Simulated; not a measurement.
# GaSb wire along [111], 14 atoms a period, H-terminated: bands by functional

What gap, if any, does the GaSb wire along [111], 14 atoms a period, H-terminated have, and how does it change with the functional?

Method: DFT PBE, plane waves, PAW; relaxation of a wire's period; PAW set soft_1, in the first sound run; inputs show where later runs differ.

## Step 1: Starting point

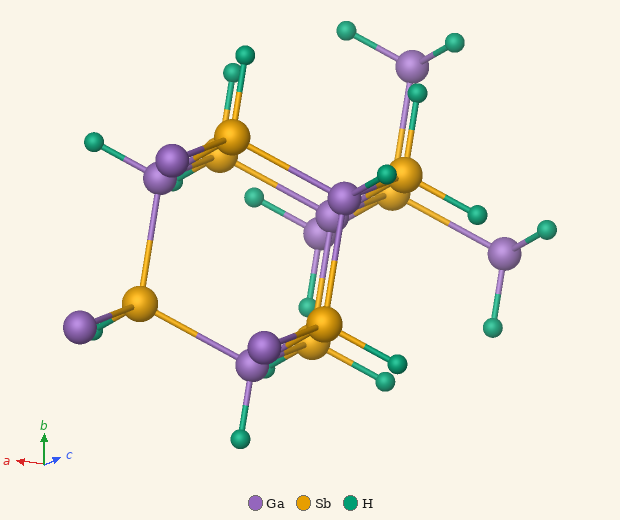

The cell as given, at a slant to the c axis (gallium purple, antimony orange, hydrogen teal). Some periodic images of atoms are drawn too.

The cell holds 32 atoms: 7 Ga, 7 Sb and 18 H. Cell: a = 14.049 Å, b = 15.010 Å, c = 10.756 Å, α = 90.0°, β = 90.0°, γ = 90.0°. Vacuum lies along a and b. The structure's axis is c.

## Step 2: Relaxing the period

Band widths follow the bond lengths, so the wire is relaxed first. The atoms and the third cell vector are free; the box across stays fixed as vacuum. A Fermi-Dirac smearing is set since the result may be a metal. The pressure printed is a third of the stress's trace over the whole box, vacuum included; only the stress along the axis is relaxed.

Contents of input.yaml:

```yaml
crystal:
  lattice:
    - [14.049, 0.0, 0.0]
    - [0.0, 15.01, 0.0]
    - [0.0, 0.0, 10.756035515]
  atoms:
    - { symbol: Ga, position: [0.343716209, 0.410209809, 0.0] }
    - { symbol: Ga, position: [0.656274619, 0.410209809, 0.0] }
    - { symbol: Sb, position: [0.343716209, 0.410209809, 0.25] }
    - { symbol: Sb, position: [0.499995414, 0.663563095, 0.25] }
    - { symbol: Sb, position: [0.656274619, 0.410209809, 0.25] }
    - { symbol: H, position: [0.251890129, 0.628733528, 0.284368576] }
    - { symbol: H, position: [0.499995414, 0.226515656, 0.284368576] }
    - { symbol: H, position: [0.748100699, 0.628733528, 0.284368576] }
    - { symbol: H, position: [0.242010107, 0.355249255, 0.304233117] }
    - { symbol: H, position: [0.499995414, 0.773484202, 0.304233117] }
    - { symbol: H, position: [0.757980721, 0.355249255, 0.304233117] }
    - { symbol: Ga, position: [0.343716209, 0.579111999, 0.333333333] }
    - { symbol: Ga, position: [0.499995414, 0.325758713, 0.333333333] }
    - { symbol: Ga, position: [0.656274619, 0.579111999, 0.333333333] }
    - { symbol: Sb, position: [0.343716209, 0.579111999, 0.583333333] }
    - { symbol: Sb, position: [0.499995414, 0.325758713, 0.583333333] }
    - { symbol: Sb, position: [0.656274619, 0.579111999, 0.583333333] }
    - { symbol: H, position: [0.242010107, 0.524151446, 0.63756645] }
    - { symbol: H, position: [0.343716209, 0.689033107, 0.63756645] }
    - { symbol: H, position: [0.398289313, 0.27079816, 0.63756645] }
    - { symbol: H, position: [0.601701515, 0.27079816, 0.63756645] }
    - { symbol: H, position: [0.656274619, 0.689033107, 0.63756645] }
    - { symbol: H, position: [0.757980721, 0.524151446, 0.63756645] }
    - { symbol: Ga, position: [0.499995414, 0.494660904, 0.666666667] }
    - { symbol: Sb, position: [0.499995414, 0.494660904, 0.916666667] }
    - { symbol: H, position: [0.251890129, 0.459831337, 0.951035243] }
    - { symbol: H, position: [0.343716209, 0.310966752, 0.951035243] }
    - { symbol: H, position: [0.408169334, 0.713184623, 0.951035243] }
    - { symbol: H, position: [0.591821494, 0.713184623, 0.951035243] }
    - { symbol: H, position: [0.656274619, 0.310966752, 0.951035243] }
    - { symbol: H, position: [0.748100699, 0.459831337, 0.951035243] }
    - { symbol: Ga, position: [0.499995414, 0.663563095, 0.0] }
kpoints:
  mp_grid: { grid: [1, 1, 8] }
scf:
  occupations: { method: fermi_dirac, width: 0.05 }
hamiltonian:
  xc: pbe
  pseudopotentials: { kind: paw, paw: { folder: soft_1 } }
relax:
  cell: { fix: [a, b, alpha, beta, gamma] }
  max_steps: 45
  f_tol: 0.03
```

On the command line:

```bash
$ dft run input.yaml --threads 4 --pin off --max-ram 16384MiB --backend cpu --events-out ev --progress --plain --runs-dir out
```

Numbers of over 12 decimals in the logs are rounded to 6 here.

The log of the run:

```text
Engine: dft, aarch64-unknown-linux-gnu
Pseudopotentials: kind: paw
Pseudopotential: Ga, paw, valence charge 13, recommended cutoff 420 eV (normal), soft_1/Ga.paw
Pseudopotential: Sb, paw, valence charge 15, recommended cutoff 420 eV (normal), soft_1/Sb.paw
Pseudopotential: H, paw, valence charge 1, recommended cutoff 420 eV (normal), soft_1/H.paw
Functional definition: PBE
  parameter kappa = 0.804
  parameter beta = 0.066725
  exchange = pbe_x(kappa = kappa, mu = beta*pi^2/3)
  correlation = pbe_c(beta = beta)
Crystal: 32 atoms, lattice volume = 2268.184 Å³
Basis set: ecut = 420 eV, 44335 PW (Γ), exchange–correlation on 192×216×144 points (8 copies of the dense FFT grid, shifted against one another)
Bands: 139, of which v1, the nominal top of the filled ones, is band 107 counted from 1 (106 counted from 0)
Symmetry: 2 space group operations
Space group: Pm (ITA 6), of the structure as read, at distance tolerance 1.3e-4 Å
k-points: 5 of 8 (time reversal used)
Non-local potential: Ga, projectors of the file, l = 0: 2, l = 1: 2, l = 2: 3, l = 3: 1
Non-local potential: Sb, projectors of the file, l = 0: 2, l = 1: 2, l = 2: 2, l = 3: 1
Non-local potential: H, projectors of the file, l = 0: 2, l = 1: 1
PAW form: soft (Blöchl's): semilocal exchange-correlation on the pseudo side does not see the compensation charge
PAW one-centre angular grid: Ga, 590 points (default); XC on 64 Gauss nodes
PAW one-centre angular grid: Sb, 590 points (default); XC on 64 Gauss nodes
PAW one-centre angular grid: H, 110 points (default); XC on 64 Gauss nodes
Initial density: superposition of atomic densities (neutral atoms: chi_scale 0, normalization atom)
Initial wavefunctions: pseudopotential atomic-orbital guess
Functional: x = pbe(κ = 0.804, μ = 0.219515), c = pbe(β = 0.066725)
SCF iter   1: F=—  HF=-72158.630000 eV  |F-HF|=—  |Δ(HF+E_count)|=         —  Δρ=2.78e-2  dr2=1.89e1  ethr=3.10e-3  ⟨swp⟩=7.2  Hψ=3129  notcnv=0  defer=22
preconditioner: auto → Resta (q_TF=auto, 1.841 Å⁻¹)  ε∞=1.5  [insulator: Δε(μ)=2.623 eV  Ē_g=13.253 eV  σ=0.050 eV  W_gap=1.00  n_scr=246 (ndim 8)  ℏωp=9.4 eV  f_vac=0.654  D(μ)=0.00/eV (n_scr^D=0)  ε∞_Penn≈1.5  vacuum switching on, ρ_ref=1.3e-2 e/Å³]
SCF iter   2: F=—  HF=-72153.322603 eV  |F-HF|=—  |Δ(HF+E_count)|=    5.31e0  Δρ=1.07e-2  dr2=2.99e0  ethr=3.10e-3  ⟨swp⟩=3.2  Hψ=1219  notcnv=0  defer=116
SCF iter   3: F=—  HF=-72152.763714 eV  |F-HF|=—  |Δ(HF+E_count)|=   5.59e-1  Δρ=3.86e-3  dr2=8.47e-1  ethr=1.40e-3  ⟨swp⟩=3.2  Hψ=1021  notcnv=0  defer=118
SCF iter   4: F=—  HF=-72152.579016 eV  |F-HF|=—  |Δ(HF+E_count)|=   1.85e-1  Δρ=1.26e-3  dr2=3.14e-2  ethr=3.96e-4  ⟨swp⟩=4.0  Hψ=1044  notcnv=0  defer=118
SCF iter   5: F=—  HF=-72152.581641 eV  |F-HF|=—  |Δ(HF+E_count)|=   2.63e-3  Δρ=4.45e-4  dr2=3.47e-3  ethr=1.47e-5  ⟨swp⟩=2.0  Hψ=1194  notcnv=0  defer=123
SCF iter   6: F=—  HF=-72152.581752 eV  |F-HF|=—  |Δ(HF+E_count)|=   1.11e-4  Δρ=1.56e-4  dr2=4.79e-4  ethr=1.62e-6  ⟨swp⟩=2.0  Hψ=932  notcnv=0  defer=123
SCF iter   7: F=—  HF=-72152.581919 eV  |F-HF|=—  |Δ(HF+E_count)|=   1.67e-4  Δρ=4.96e-5  dr2=5.74e-5  ethr=2.24e-7  ⟨swp⟩=2.0  Hψ=932  notcnv=0  defer=123
SCF iter   8: F=—  HF=-72152.582104 eV  |F-HF|=—  |Δ(HF+E_count)|=   1.85e-4  Δρ=1.34e-5  dr2=4.86e-6  ethr=2.68e-8  ⟨swp⟩=2.0  Hψ=907  notcnv=0  defer=123
SCF iter   9: F=—  HF=-72152.582106 eV  |F-HF|=—  |Δ(HF+E_count)|=   2.27e-6  Δρ=5.37e-6  dr2=5.61e-7  ethr=2.27e-9  ⟨swp⟩=2.0  Hψ=922  notcnv=0  defer=123
SCF iter  10: F=-72152.582107 eV  HF=-72152.582107 eV  |F-HF|=4.53e-8  |Δ(HF+E_count)|=   1.03e-6  Δρ=1.74e-6  dr2=8.65e-8  ethr=4.67e-11  ⟨swp⟩=5.0  Hψ=2315  notcnv=0
SCF 1 converged in 10 iterations: F = -72152.582107 eV  dr2 = 8.65e-8
  greatest PAW one-centre occupation: 0.995 electrons in one spin orbital (limit 2), on the Sb atom at site 16 (counted from 0), in its partial waves of l = 2
relax step   1: F+E_penalty+E_count = -72152.58210726 eV  Δ(F+E_penalty+E_count) = +0.000e0 eV  max|allowed force component| = 1.279e0 eV/Å  Δτ_max = 0.0000 Å  P = -0.331 GPa  Ω = 2268.184 Å³  fix = [a, b, alpha, beta, gamma]  reactions: a -0.437, b -0.440 GPa; alpha -0.001 GPa/rad  (10 SCF iters, dr2 threshold 1.00e-7 eV, accepted)
Crystal: 32 atoms, lattice volume = 2265.448 Å³
Basis set: ecut = 420 eV, 44263 PW (Γ), exchange–correlation on 192×216×144 points (8 copies of the dense FFT grid, shifted against one another)
Initial density: handed on by an earlier stage of this run
Initial wavefunctions: those handed on with the density
iter 1 solved again at ethr=1.50e-4 eV; its pass at ethr=3.10e-3 eV (dr2=3.21e-1 eV) is discarded
SCF iter   1: F=—  HF=-72153.606664 eV  |F-HF|=—  |Δ(HF+E_count)|=         —  Δρ=4.70e-3  dr2=3.22e-1  ethr=1.50e-4  ⟨swp⟩=6.0  Hψ=3085  notcnv=0
preconditioner: auto → Resta (q_TF=auto, 1.841 Å⁻¹)  ε∞=1.5  [insulator: Δε(μ)=2.511 eV  Ē_g=13.050 eV  σ=0.050 eV  W_gap=1.00  n_scr=246 (ndim 8)  ℏωp=9.4 eV  f_vac=0.697  D(μ)=0.00/eV (n_scr^D=0)  ε∞_Penn≈1.5  vacuum switching on, ρ_ref=1.2e-2 e/Å³]
SCF iter   2: F=—  HF=-72153.536140 eV  |F-HF|=—  |Δ(HF+E_count)|=   7.05e-2  Δρ=2.29e-3  dr2=5.12e-2  ethr=1.50e-4  ⟨swp⟩=6.8  Hψ=1244  notcnv=0  defer=1
SCF iter   3: F=—  HF=-72153.536720 eV  |F-HF|=—  |Δ(HF+E_count)|=   5.81e-4  Δρ=6.07e-4  dr2=1.25e-2  ethr=2.39e-5  ⟨swp⟩=2.0  Hψ=1206  notcnv=0  defer=99
SCF iter   4: F=—  HF=-72153.534740 eV  |F-HF|=—  |Δ(HF+E_count)|=   1.98e-3  Δρ=1.90e-4  dr2=1.09e-3  ethr=5.83e-6  ⟨swp⟩=2.0  Hψ=941  notcnv=0  defer=99
SCF iter   5: F=—  HF=-72153.534991 eV  |F-HF|=—  |Δ(HF+E_count)|=   2.51e-4  Δρ=4.46e-5  dr2=4.90e-5  ethr=5.11e-7  ⟨swp⟩=2.0  Hψ=721  notcnv=0  defer=99
SCF iter   6: F=—  HF=-72153.535009 eV  |F-HF|=—  |Δ(HF+E_count)|=   1.82e-5  Δρ=1.76e-5  dr2=8.86e-6  ethr=2.29e-8  ⟨swp⟩=2.0  Hψ=941  notcnv=0  defer=99
SCF iter   7: F=-72153.535009 eV  HF=-72153.535010 eV  |F-HF|=5.80e-7  |Δ(HF+E_count)|=   7.29e-7  Δρ=5.24e-6  dr2=8.75e-7  ethr=1.50e-9  ⟨swp⟩=5.0  Hψ=2505  notcnv=0
SCF 2 converged in 7 iterations: F = -72153.535009 eV  dr2 = 8.75e-7
  greatest PAW one-centre occupation: 0.995 electrons in one spin orbital (limit 2), on the Sb atom at site 15 (counted from 0), in its partial waves of l = 2
relax step   2: F+E_penalty+E_count = -72153.53500933 eV  Δ(F+E_penalty+E_count) = -9.529e-1 eV  max|allowed force component| = 3.724e-1 eV/Å  Δτ_max = 0.1948 Å  P = -0.142 GPa  Ω = 2265.448 Å³  energy of the carried Pulay correction = +2.754e-4 eV  fix = [a, b, alpha, beta, gamma]  reactions: a -0.196, b -0.199 GPa; alpha -0.000 GPa/rad  (7 SCF iters, dr2 threshold 3.20e-6 eV, accepted)
[...]
Initial wavefunctions: pseudopotential atomic-orbital guess (no wavefunctions were taken with the density)
iter 1 solved again at ethr=1.10e-6 eV; its pass at ethr=3.10e-3 eV (dr2=2.35e-3 eV) is discarded
SCF iter   1: F=—  HF=-72153.857681 eV  |F-HF|=—  |Δ(HF+E_count)|=         —  Δρ=2.95e-5  dr2=6.04e-7  ethr=1.10e-6  ⟨swp⟩=5.2  Hψ=5115  notcnv=0
eigensolver tolerance schedule: the retry pair's looser diagonalisation over-reported the residual by 3897.64 of it (diagonalisation noise at an unbounded share of the residual, at the tolerance the schedule requests for it); recorded, not acted on — ethr = c·dr2/N_el stays at c = 1.0e-1
preconditioner: auto → Resta (q_TF=auto, 1.840 Å⁻¹)  ε∞=1.5  [insulator: Δε(μ)=2.624 eV  Ē_g=13.178 eV  σ=0.050 eV  W_gap=1.00  n_scr=246 (ndim 8)  ℏωp=9.4 eV  f_vac=0.700  D(μ)=0.00/eV (n_scr^D=0)  ε∞_Penn≈1.5  vacuum switching on, ρ_ref=1.3e-2 e/Å³]
SCF iter   2: F=—  HF=-72153.860413 eV  |F-HF|=—  |Δ(HF+E_count)|=   2.73e-3  Δρ=1.48e-5  dr2=1.98e-7  ethr=2.82e-10  ⟨swp⟩=3.0  Hψ=1590  notcnv=0
SCF iter   3: F=—  HF=-72153.861453 eV  |F-HF|=—  |Δ(HF+E_count)|=   1.04e-3  Δρ=5.85e-6  dr2=4.16e-8  ethr=9.26e-11  ⟨swp⟩=4.0  Hψ=1451  notcnv=0
SCF iter   4: F=—  HF=-72153.861775 eV  |F-HF|=—  |Δ(HF+E_count)|=   3.22e-4  Δρ=8.03e-7  dr2=6.49e-9  ethr=1.94e-11  ⟨swp⟩=3.8  Hψ=1086  notcnv=0
SCF iter   5: F=—  HF=-72153.861788 eV  |F-HF|=—  |Δ(HF+E_count)|=   1.31e-5  Δρ=1.81e-7  dr2=1.05e-9  ethr=3.03e-12  ⟨swp⟩=3.4  Hψ=1219  notcnv=0
SCF iter   6: F=-72153.861789 eV  HF=-72153.861789 eV  |F-HF|=2.27e-7  |Δ(HF+E_count)|=   7.55e-7  Δρ=7.91e-8  dr2=2.16e-10  ethr=1.00e-12  ⟨swp⟩=5.0  Hψ=2262  notcnv=0
SCF 7 converged in 6 iterations: F = -72153.861789 eV  dr2 = 2.16e-10
relax step   7: F+E_penalty+E_count = -72153.86178926 eV  Δ(F+E_penalty+E_count) = -2.547e-4 eV  max|allowed force component| = 1.979e-2 eV/Å  Δτ_max = 0.0000 Å  P = +0.005 GPa  Ω = 2270.872 Å³  fix = [a, b, alpha, beta, gamma]  reactions: a +0.002, b -0.001 GPa; alpha -0.000 GPa/rad  stress off target by 1.38e-2 GPa on what of the cell is left free  SCF on the basis re-selected at this cell (its energy is not comparable with the rows above)  (6 SCF iters)
basis re-selected at this cell: Δ(F+E_penalty+E_count) = -2.547e-4 eV, ΔP = +0.000 GPa vs the last step (what re-selecting the basis moved, of the pressure what is left beyond the Pulay correction that the steps carried, after the strain that the cell walked since its last selection, with what the two solves' SCF thresholds leave and, on support functions, any second-order correction that the steps lacked; it is no m [...]
SCF converged after 6 iterations
Free energy (F): -72153.861789 eV
Harris-Foulkes:  -72153.861789 eV  (|F-HF|=2.27e-7)
Internal energy: -72153.861789 eV  (E = F + TS)
E sigma→0 (E₀):  -72153.861789 eV
Fermi energy:    -2.033419 eV
--- Per-component energies (eV) ---
  E_band       = -3879.545487
  E_kinetic    = 2148.202473
  E_local      = -81007.975334  (includes V_loc(G=0)·N_el)
  E_nonlocal   = 2097.608503
  E_hartree    = 39740.894502
  E_xc         = -1276.975378
  E_vxc        = -1209.707245  (∫ρ·V_xc dr)
  E_paw        = -45772.697768  (= ΣΔE_a)
  E_vpaw       = -5389.446033  (= ΣTr[D̂ρ^β])
  E_aug_tail   = -0.016983  (compensation charges beyond the density's cutoff)
  E_ewald      = 11917.098197
  E_smearing   = -0.000000  (= −TS)
  E_closure    = 0.000000  (closes the sum)
  Σ components = -72153.861789   (vs F -72153.861789, Δ=0.00e0)
--- Forces (eV/Å), atoms counted from 1 ---
  atom   1  Ga     0.00291028     0.00175840     0.00050762
  atom   2  Ga    -0.00291028     0.00175840     0.00050762
  atom   3  Sb    -0.00541013    -0.00319955     0.00033793
  atom   4  Sb     0.00000000     0.00644015     0.00040927
  atom   5  Sb     0.00541013    -0.00319955     0.00033793
  atom   6  H      0.00547821    -0.00316541    -0.00127170
  atom   7  H      0.00000000     0.00622092    -0.00124326
  atom   8  H     -0.00547821    -0.00316541    -0.00127170
  atom   9  H     -0.00250584    -0.00144255    -0.00145369
  atom  10  H      0.00000000     0.00296537    -0.00149431
  atom  11  H      0.00250584    -0.00144255    -0.00145369
  atom  12  Ga    -0.00903344     0.00517884    -0.00710598
  atom  13  Ga     0.00000000    -0.01031023    -0.00711653
  atom  14  Ga     0.00903344     0.00517884    -0.00710598
  atom  15  Sb     0.01052012    -0.00606761     0.00851705
  atom  16  Sb     0.00000000     0.01226057     0.00838867
  atom  17  Sb    -0.01052012    -0.00606761     0.00851705
  atom  18  H     -0.00400680    -0.00458451     0.00200214
  atom  19  H      0.00191574     0.00580624     0.00203099
  atom  20  H     -0.00602007    -0.00124994     0.00204549
  atom  21  H      0.00602007    -0.00124994     0.00204549
  atom  22  H     -0.00191574     0.00580624     0.00203099
  atom  23  H      0.00400680    -0.00458451     0.00200214
  atom  24  Ga     0.00000000     0.00000698    -0.00817681
  atom  25  Sb     0.00000000    -0.00003281     0.01978997
  atom  26  H      0.00292552     0.00099899    -0.00376162
  atom  27  H      0.00248884     0.00205420    -0.00364377
  atom  28  H      0.00058452    -0.00323859    -0.00374878
  atom  29  H     -0.00058452    -0.00323859    -0.00374878
  atom  30  H     -0.00248884     0.00205420    -0.00364377
  atom  31  H     -0.00292552     0.00099899    -0.00376162
  atom  32  Ga     0.00000000    -0.00324737     0.00053016
  max |Σ_I F_I| component: 1.50e-6 eV/Å
--- Stress (GPa, compression-positive) ---
        0.002025      -0.000000       0.000000
       -0.000000      -0.000674       0.000209
        0.000000       0.000209       0.013799
  P = ⅓ Tr σ = 0.0051 GPa (0.051 kbar)
--- Relaxed structure (6 steps of the walk, 6 accepted, 1 SCFs on fresh bases) ---
  F+E_penalty+E_count = -72153.86178926 eV   max|allowed force component| = 1.979e-2 eV/Å   (the final SCF, on the basis selected at the relaxed cell)
  cell:  # Å, volume = 2270.8725 Å³
    - [14.049, 0, 0]
    - [0, 15.01, 0]
    - [0, 0, 10.768783]
  atoms:
    - { symbol: Ga, position: [0.336430, 0.406237, -0.011826] }
    - { symbol: Ga, position: [0.663561, 0.406237, -0.011826] }
    - { symbol: Sb, position: [0.350267, 0.413751, 0.241252] }
    - { symbol: Sb, position: [0.499995, 0.656536, 0.241230] }
    - { symbol: Sb, position: [0.649724, 0.413751, 0.241252] }
    - { symbol: H, position: [0.246632, 0.631543, 0.293792] }
    - { symbol: H, position: [0.499995, 0.220840, 0.293805] }
    - { symbol: H, position: [0.753359, 0.631543, 0.293792] }
    - { symbol: H, position: [0.254938, 0.362257, 0.310505] }
    - { symbol: H, position: [0.499995, 0.759546, 0.310488] }
    - { symbol: H, position: [0.745053, 0.362257, 0.310505] }
    - { symbol: Ga, position: [0.341099, 0.580559, 0.323325] }
    - { symbol: Ga, position: [0.499995, 0.322913, 0.323365] }
    - { symbol: Ga, position: [0.658892, 0.580559, 0.323325] }
    - { symbol: Sb, position: [0.354942, 0.573069, 0.575294] }
    - { symbol: Sb, position: [0.499995, 0.337889, 0.575321] }
    - { symbol: Sb, position: [0.645048, 0.573069, 0.575294] }
    - { symbol: H, position: [0.252720, 0.530510, 0.637892] }
    - { symbol: H, position: [0.343193, 0.677196, 0.637916] }
    - { symbol: H, position: [0.409515, 0.276301, 0.637924] }
    - { symbol: H, position: [0.590476, 0.276301, 0.637924] }
    - { symbol: H, position: [0.656797, 0.677196, 0.637916] }
    - { symbol: H, position: [0.747271, 0.530510, 0.637892] }
    - { symbol: Ga, position: [0.499995, 0.494680, 0.699137] }
    - { symbol: Sb, position: [0.499995, 0.494657, 0.941555] }
    - { symbol: H, position: [0.249121, 0.465535, 0.952587] }
    - { symbol: H, position: [0.347694, 0.305806, 0.952627] }
    - { symbol: H, position: [0.401450, 0.712546, 0.952557] }
    - { symbol: H, position: [0.598540, 0.712546, 0.952557] }
    - { symbol: H, position: [0.652296, 0.305806, 0.952627] }
    - { symbol: H, position: [0.750870, 0.465535, 0.952587] }
    - { symbol: Ga, position: [0.499995, 0.671467, -0.011844] }
```

Elapsed: 5 min, on 4 threads of Arm Neoverse V1, shared host; peak memory 5.1 GiB; 19 min of CPU time.

Step by step:

| step | energy less that of the first step (eV) | largest force component (eV/Å) | pressure (GPa) | volume (Å³) |
| --- | --- | --- | --- | --- |
| 1 | 0.0000 | 1.2788 | -0.33 | 2268.18 |
| 2 | -0.9529 | 0.3724 | -0.14 | 2265.45 |
| 3 | -1.2443 | 0.1474 | 0.02 | 2264.95 |
| 4 | -1.2657 | 0.0591 | 0.00 | 2267.49 |
| 5 | -1.2755 | 0.0728 | 0.01 | 2271.84 |
| 6 | -1.2794 | 0.0198 | 0.00 | 2270.87 |
| 7* | -1.2797 | 0.0198 | 0.01 | 2270.87 |

Relaxation steps marked * repeat the geometry before them on a plane-wave basis chosen anew for their cell, so energy and pressure can jump there.

Forces are held to the 2 operations that the run works with; a distortion that breaks them can't arise in this run.

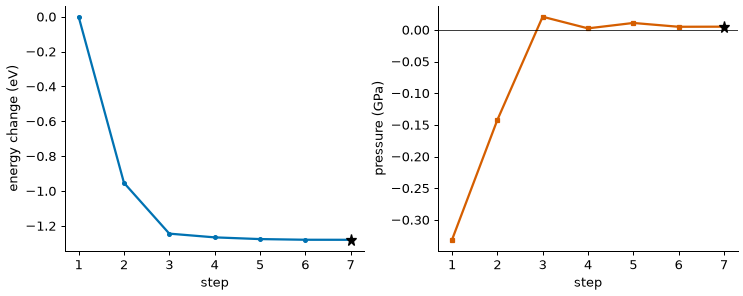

Energy and pressure along the relaxation. Stars mark steps on a basis chosen anew.

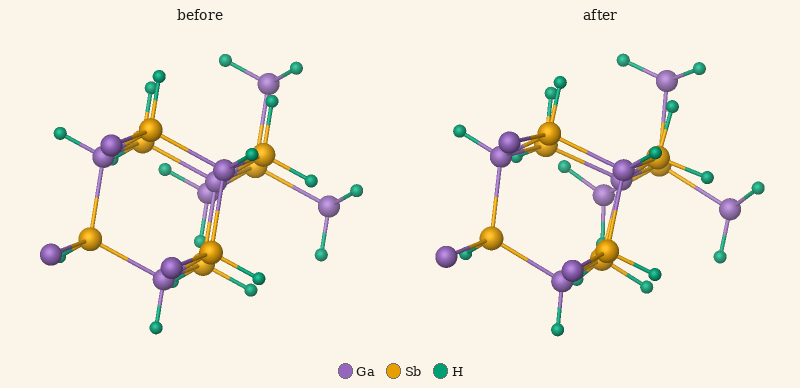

The structure before and after the relaxation, drawn at the same scale.

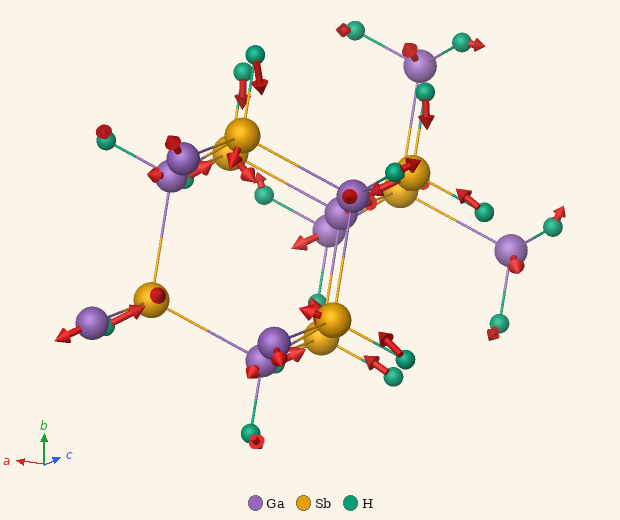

Displacements in the relaxation, exaggerated, measured against the changing cell; the longest in the cell stands for 0.35 Å. Some periodic images of atoms are drawn too.

| cell as run | before | after | change |
| --- | --- | --- | --- |
| c (Å) | 10.756 | 10.769 | +0.1 % |

The atoms that moved most (Å, along periodic axes as changes of fractional coordinates times the final cell, across vacuum about the mean position):

| atom | dx | dy | dz | length |
| --- | --- | --- | --- | --- |
| Ga24 | 0.000 | 0.000 | 0.350 | 0.350 |
| Sb25 | 0.000 | 0.000 | 0.268 | 0.268 |
| H11 | -0.182 | 0.105 | 0.068 | 0.220 |
| H9 | 0.182 | 0.105 | 0.068 | 0.220 |
| H10 | 0.000 | -0.209 | 0.067 | 0.220 |
| Sb16 | 0.000 | 0.182 | -0.086 | 0.201 |
| Sb15 | 0.158 | -0.091 | -0.087 | 0.201 |
| Sb17 | -0.158 | -0.091 | -0.087 | 0.201 |

Numbers from this step:

```yaml
cell_length_along_the_wire: 10.77 Å
```

The cell's length comes to 10.769 Å with spin left out.

(Continued in part 2 of 2.)

[Logs are printed without paths, hosts, clocks, repeated set-up lines and the standing remarks that a program may print on its own settings, such as how far it seeks lower states.]

[Hosts, paths, dates, database ids (printed as entryN), source tags and the programs' standing remarks are cut or masked in the printed files.]
